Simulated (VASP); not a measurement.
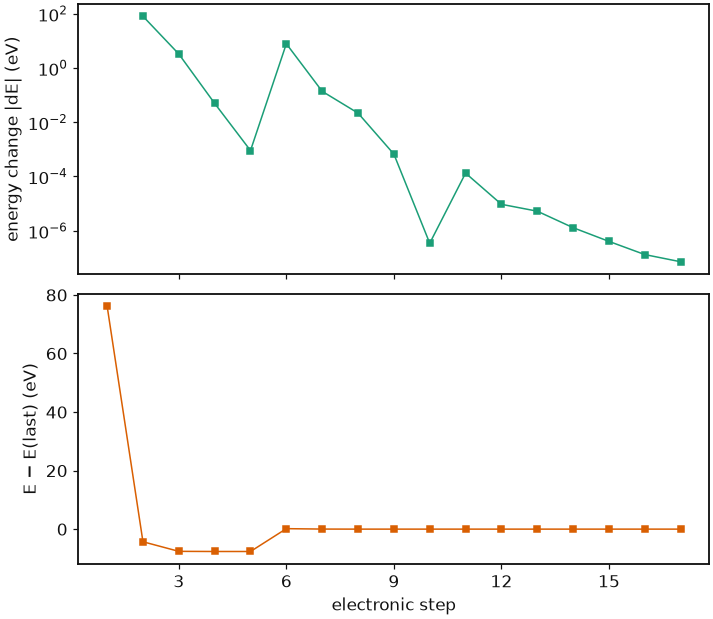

The plot shows the electronic steps of a calculation: energy change |dE|, free energy less its last value.

SrO (2 atoms in the cell), run with VASP.

INCAR
```
ENCUT = 520.000000
SIGMA = 0.010000
EDIFF = 1.00e-07
ALGO = Normal
METAGGA = R2SCAN
IBRION = -1
ISIF = 2
ISMEAR = 0
NBANDS = 15
NSW = 0
LASPH = .TRUE.
LCHARG = .FALSE.
LWAVE = .FALSE.
LREAL = .FALSE.
PREC = High
NELM = 86
```

KPOINTS
```
KPOINTS created by Atomic Simulation Environment
0
Gamma
8 8 8
0 0 0
```

POSCAR
```
Sr O
 1.0000000000000000
     0.0000000000000000    2.6572890956999999    2.6572890956999999
     2.6572890956999999    0.0000000000000000    2.6572890956999999
     2.6572890956999999    2.6572890956999999    0.0000000000000000
 Sr  O
   1   1
Cartesian
  0.0000000000000000  0.0000000000000000  0.0000000000000000
  2.6572890956999999  2.6572890956999999  2.6572890956999999
```

### How did this run end?

Converged, in 17 steps. The energy change falls unevenly and jumps up by a factor of two or more twice on the way down, most sharply at step 6 (by about 4 orders of magnitude). The jump at step 6 comes where the charge density, held fixed for the first 5 steps, starts to be updated.

### Read the energy change at the first and at the last step drawn.

It starts near 80 and ends near 7 × 10⁻⁸ eV.

Cost: the VASP run behind this (2 atoms in its input) needed 50 s of wall time on one MPI rank of Intel Xeon Platinum 8488C. The command was `mpirun -np 1 vasp_std`. The host was shared, so the time is rough.
